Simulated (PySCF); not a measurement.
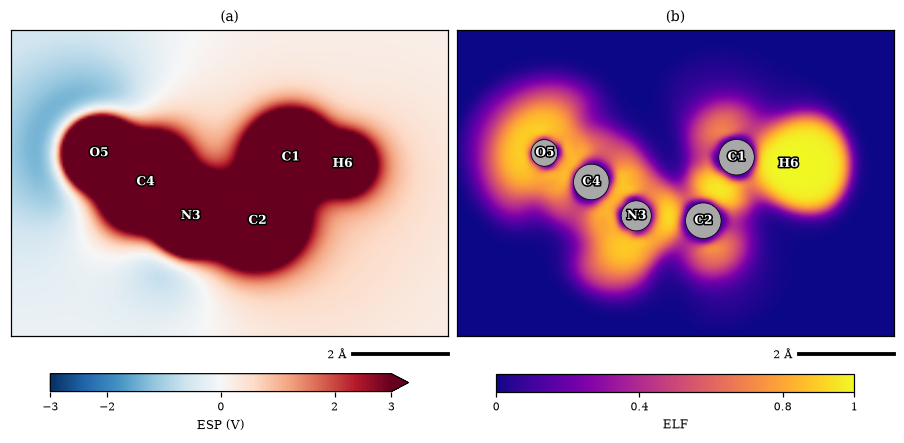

*C$_{3}$H$_{5}$NO (SMILES CCN=C=O). (a) molecular electrostatic potential; (b) electron localisation function on the plane of atoms C1, C2 and N3. Grey discs cover the atomic cores in the ELF map.*

Geometry: PBE0-D3(BJ)/def2-SVP.

All numbers below come from PySCF 2.14.0, PBE0/def2-SVPD, SCF density, gas phase.

Input

```
{"job": {"kind": "uv", "xc": "PBE0", "basis": "def2-SVPD", "ip": true}, "charge": 0, "multiplicity": 1}
C     -1.110513    -0.379134     0.067450
C     -0.161390     0.805158     0.011295
N      1.207006     0.429935    -0.124320
C      2.005722    -0.459985    -0.138115
O      2.865377    -1.257270    -0.168093
H     -2.149199    -0.033114     0.176117
H     -1.043988    -0.979710    -0.852281
H     -0.875149    -1.031405     0.922061
H     -0.423727     1.464941    -0.832380
H     -0.264602     1.421812     0.920257
```

Launched as:

```sh
OMP_NUM_THREADS=1 python probes_run.py task.json out
```

**Describe what can be read from this map.**

The plane passes through C, N, O and H nuclei.
C–O (1.17 Å): the ELF peaks at about 0.85 between the atoms; a short, multiple covalent bond.
C–N (1.20 Å): the ELF peaks at about 0.85 between the atoms (a short, multiple covalent bond).
C–C (1.52 Å): the ELF peaks at about 0.95 between the atoms, as expected for a shared electron pair.
C–H (1.10 Å): the ELF climbs to about 1 towards the hydrogen, as it does in any bond to H; a covalent bond by its length.
The ELF also peaks beside N3 and O5, away from the bonds: lone-pair regions.
Outside the dense part of the molecule the potential is most negative (−1.4 V) near O5.

Cost: the TDDFT PBE0/def2-SVPD run behind this (10 atoms in its input) took 34 s (wall time) on one thread of Arm Neoverse V1, with a peak memory of 0.66 GiB. The host was shared, so the time is rough.
